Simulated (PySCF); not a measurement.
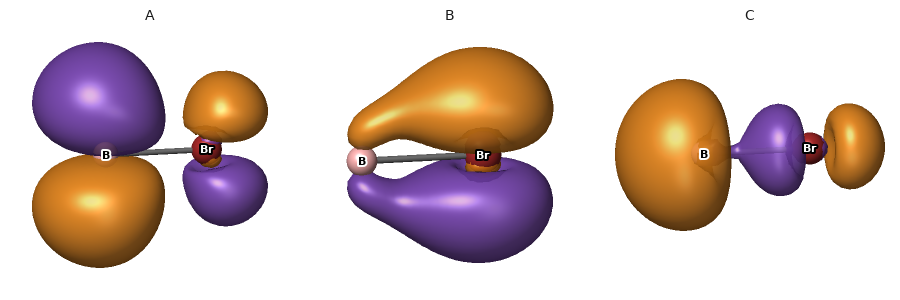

The picture shows: BBr. Three frontier orbitals, each drawn at the value that holds 80 % of its norm (orange and purple are the two phases), in no order; of a degenerate pair one member is drawn.

Level of theory: PBE0/cc-pVDZ(-PP), non-relativistic Hamiltonian with scalar-relativistic core potentials where named, at a bond length of 1.912 Å in PySCF.

### Name the orbitals and rank them from lowest to highest energy.

Orbital B: π, occupied, −9.77 eV; mainly on Br (90 %).
Orbital C: σ, occupied, −7.40 eV; mainly on B (80 %).
Orbital A: π, empty, −2.04 eV; mainly on B (90 %).
